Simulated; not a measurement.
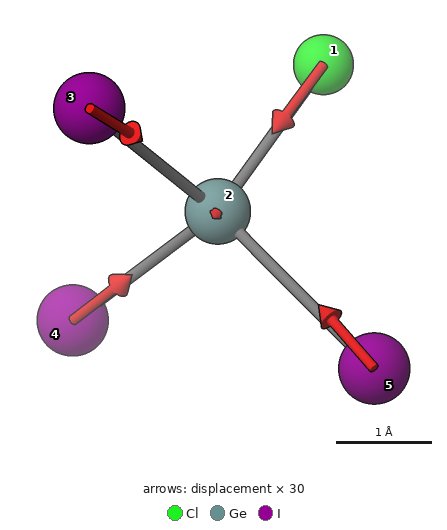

A relaxation of GeI3Cl. The starting structure is drawn; red arrows show the displacements, magnified 30 times. The two geometries are superimposed by the best rigid fit.

The picture is a ball-and-stick view, seen from a free direction.

The start comes from PBE-D4/def2-SVP.

Computed with RKS PBE0-D4/def2-TZVP.

The input:
```yaml
crystal:
  periodic: [false, false, false]
  atoms:
    - {symbol: Cl, position_ang: [-0.849734, -0.114316, 2.033620]}
    - {symbol: Ge, position_ang: [-0.008260, -0.016801, 0.035193]}
    - {symbol: I, position_ang: [2.001314, -1.548810, -0.065431]}
    - {symbol: I, position_ang: [-1.771666, -0.766344, -1.615375]}
    - {symbol: I, position_ang: [0.678246, 2.372671, -0.429307]}
basis:
  gaussian: {orbitals: def2-TZVP}
hamiltonian: {xc: pbe0, dispersion: d4}
relax: {f_tol: 0.005, max_steps: 150}
```

Command:
```bash
dft run in.yaml --threads 4 --pin off --events-out ev --progress --plain --max-ram 11315MiB
```

Question: Describe the change and its energy.

Answer: The largest move after the best rigid fit is that of Cl1, 0.035 Å. By element the largest moves are Cl 0.035 Å, I 0.033 Å, Ge 0.004 Å. Among the contacts that change: Ge2–I3 2.529 → 2.495 Å, Cl1–Ge2 2.171 → 2.139 Å. After 3 accepted moves (4 points after the start) the energy has fallen by 0.030 eV. Largest force component: 0.5 eV/Å at the start, 0.0018 eV/Å at the end. The line search rejected the trial step at point 2 of the run, counted from 0.

Time and hardware: the PBE0-D4/def2-TZVP relaxation behind this (5 atoms in its input) took 27 s on 4 threads of Intel Xeon Platinum 8488C. The host was shared with other jobs. The program was a development build.
